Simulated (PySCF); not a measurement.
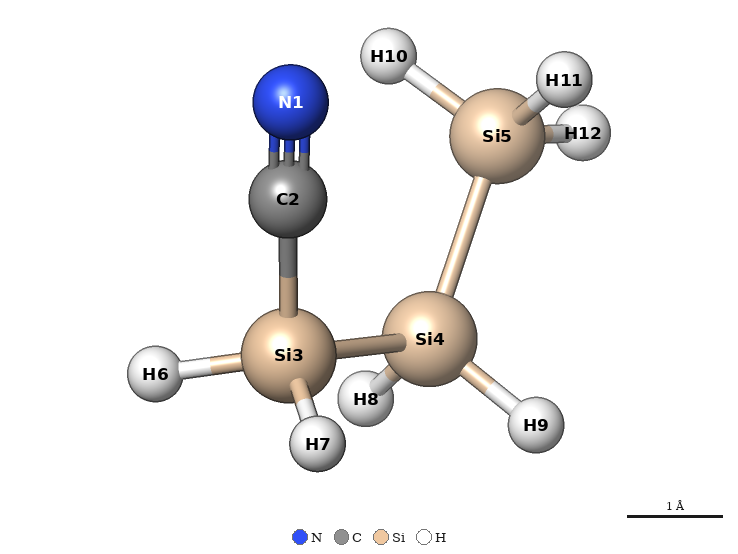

Orthographic view with a scale bar. Geometry: an image of a reaction path computed with GFN2-xTB, not a minimum.

Give an XYZ file in the frame of the picture: x to the right, y up, z towards the viewer, origin at the mean of the atomic positions.

```xyz
12
CH7NSi3
N   -1.07   1.60   2.45
C   -1.10   0.57   1.94
Si  -1.09  -1.08   1.06
Si   0.40  -0.90  -0.72
Si   1.11   1.24  -1.23
H   -2.50  -1.27   0.70
H   -0.79  -2.01   2.15
H   -0.28  -1.53  -1.87
H    1.52  -1.81  -0.44
H   -0.04   2.09  -1.55
H    1.82   1.84  -0.10
H    2.01   1.28  -2.39
```

Cost: the PBE0/pcSseg-1 NMR shielding run behind this (12 atoms in its input) took 7.6 s of wall time on one thread of Intel Xeon 6975P-C, with a peak memory of 0.72 GiB. The host was shared, so the time is rough.
